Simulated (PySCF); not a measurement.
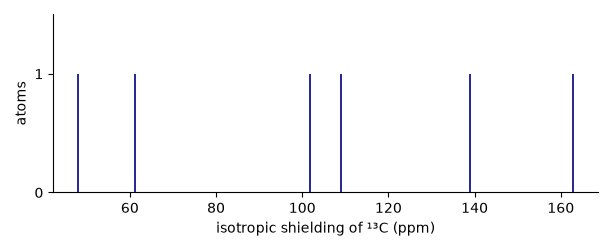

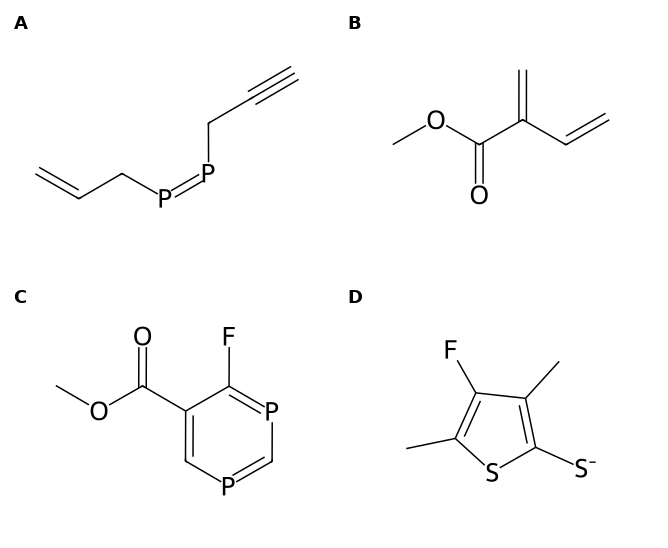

The sticks are computed shieldings of one of the molecules, for one fixed geometry (GFN2-xTB) with near-equal lines merged to their mean. Low shielding means a high chemical shift. Method: GIAO PBE0/pcSseg-1 NMR shielding, non-relativistic, gas phase (PySCF 2.14.0).

Question: Match the spectrum to a structure.

Answer: A, `C#CC/P=P\CC=C`. Its 6 C atoms give lines at 47.9, 61.2, 101.9, 108.9, 138.8, 162.8 ppm.

The geometry is semi-empirical. Around P such bond lengths and angles can be off by a tenth of an ångström or more and by several degrees, and values that hang on the shape move with them.

Cost: 4 timed runs behind this (PBE0/pcSseg-1 NMR shielding; inputs of 15 to 16 atoms) took 27 to 55 s of wall time each, on one thread of Arm Neoverse V1 or Intel Xeon Platinum 8488C. The hosts were shared with other jobs.
